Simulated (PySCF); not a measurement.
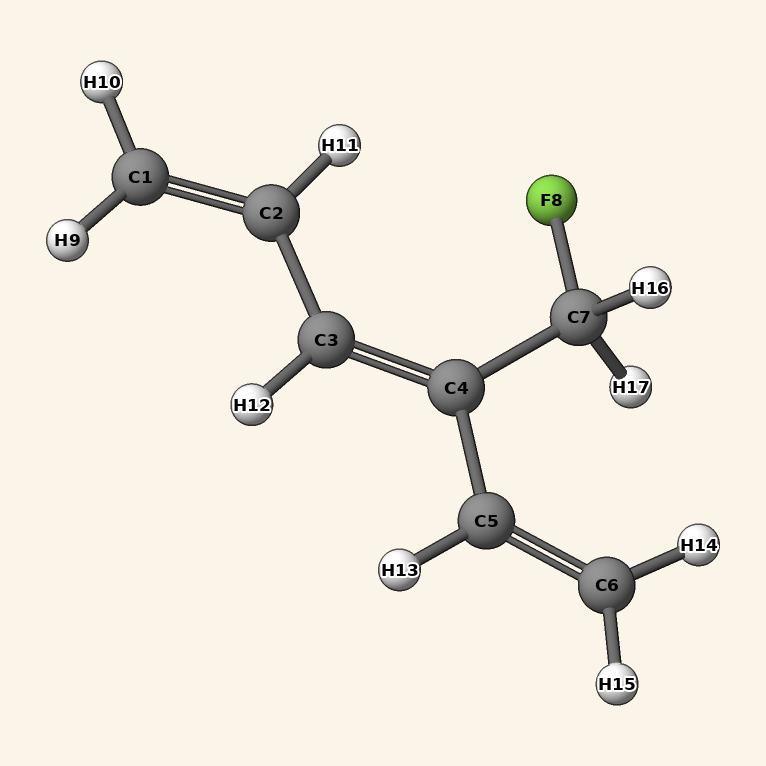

The questions are on isotropic NMR shieldings of the H atoms. Geometry: an image of a reaction path computed with GFN2-xTB, not a minimum. Level of theory: GIAO PBE0/pcSseg-1 NMR shielding, non-relativistic, gas phase (PySCF 2.14.0).

List the isotropic NMR shieldings of the H atoms.

```csv
atom,σ (ppm)
H9,26.13
H10,26.10
H11,23.97
H12,25.37
H13,25.29
H14,26.67
H15,26.44
H16,25.94
H17,25.83
```

Timing: the PBE0/pcSseg-1 NMR shielding run behind this (17 atoms in its input) took 21 s on one thread of Intel Xeon Platinum 8581C, with a peak memory of 0.85 GiB. The host was shared with other jobs, which can slow a run.
